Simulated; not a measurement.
**BPdRu3: a trial structure relaxed**

The task: take a trial cell of BPdRu3 to zero force and stress.

Computed with an electronic-structure code (DFT PBE, scalar-relativistic, plane waves, PAW, unless a step's input says otherwise).

### Step 1. Starting point

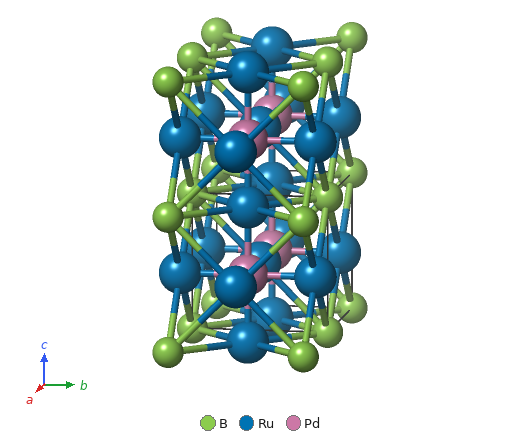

The starting structure, seen slightly off an axis (boron green, ruthenium blue, palladium pink). 2×1×2 cells are drawn. Atoms on the faces are drawn again on the opposite ones.

Structure file:

```
CELL_PARAMETERS angstrom
3.86566 0.00000 0.00000
0.00000 3.86566 0.00000
0.00000 0.00000 3.86566
ATOMIC_POSITIONS crystal
B 0.00000 0.00000 0.00000
Ru 0.00000 0.50000 0.50000
Ru 0.50000 0.00000 0.50000
Ru 0.50000 0.50000 0.00000
Pd 0.50000 0.50000 0.50000
```

The cell is invented: species swapped into a database cell of MgNi3C (Pm-3m, No. 221), with B on the Mg sites, Ru on the Ni sites and Pd on the C sites. The dimensions are guesses.

### Step 2. A first look at the guess

The input, input.yaml:

```yaml
crystal:
  lattice:
    - [3.86565981, 0.0, 0.0]
    - [0.0, 3.86565981, 0.0]
    - [0.0, 0.0, 3.86565981]
  atoms:
    - { symbol: B, position: [0.0, 0.0, 0.0] }
    - { symbol: Ru, position: [0.0, 0.5, 0.5] }
    - { symbol: Ru, position: [0.5, 0.0, 0.5] }
    - { symbol: Ru, position: [0.5, 0.5, 0.0] }
    - { symbol: Pd, position: [0.5, 0.5, 0.5] }
basis:
  ecutwfc: 420
kpoints:
  mp_grid: { grid: [4, 4, 4] }
hamiltonian:
  xc: pbe
scf:
  occupations: { method: gaussian, width: 0.1 }
  lower_state_search: "off"
output:
  forces: true
  stress: true
  eigenvalues: true
```

Command:

```console
$ dft run input.yaml --threads 1 --pin off --max-ram 2560MiB --backend cpu --events-out ev --progress --plain --runs-dir out
```

The log of the run (excerpt; [...] marks lines left out):

```text
Warning: RAYON_NUM_THREADS=1 ignored (pool sized by the plan → 1); use --threads N
[...]
Pseudopotentials: kind: paw
Pseudopotential: B, paw, valence charge 3, recommended cutoff 420 eV (normal), B.paw
Pseudopotential: Ru, paw, valence charge 16, recommended cutoff 420 eV (normal), Ru.paw
Pseudopotential: Pd, paw, valence charge 18, recommended cutoff 420 eV (normal), Pd.paw
Functional definition: PBE
[...]
Crystal: 5 atoms, lattice volume = 57.766 Å³
Basis set: ecut = 420 eV, 1141 PW (Γ), exchange–correlation on 54×54×54 points (8 copies of the dense FFT grid, shifted against one another)
Bands: 42, of which v1, the nominal top of the filled ones, is band 35 counted from 1 (34 counted from 0)
Symmetry: 48 space group operations
[...]
SCF converged after 7 iterations
Free energy (F): -24732.760873 eV
[...]
E sigma→0 (E₀):  -24732.744686 eV
Entropy (-TS):   -0.032375 eV (-6.475 meV/atom)
Fermi energy:    23.971064 eV
[...]
--- Forces (eV/Å), atoms counted from 1 ---
  atom   1  B     -0.00000000     0.00000000    -0.00000000
  atom   2  Ru     0.00000000     0.00000000     0.00000000
  atom   3  Ru     0.00000000    -0.00000000     0.00000000
  atom   4  Ru     0.00000000    -0.00000000     0.00000000
  atom   5  Pd     0.00000000    -0.00000000     0.00000000
[...]
--- Stress (GPa, compression-positive) ---
      220.048164       0.000000      -0.000000
        0.000000     220.048164       0.000000
        0.000000       0.000000     220.048164
  P = ⅓ Tr σ = 220.0482 GPa (2200.482 kbar)
--- Band table (eV; the first three rows and the last of 10) ---
[...]
```

Wall time 2.8 s (1 thread of Intel Xeon at 2.70GHz, shared host); peak memory 0.34 GiB.

The probe gives pressure 220.0 GPa, largest force 0.00 eV/Å, gap on this mesh none (metal). A cheap, loose relaxation comes first.

(Part 1 of 3 ends here.)
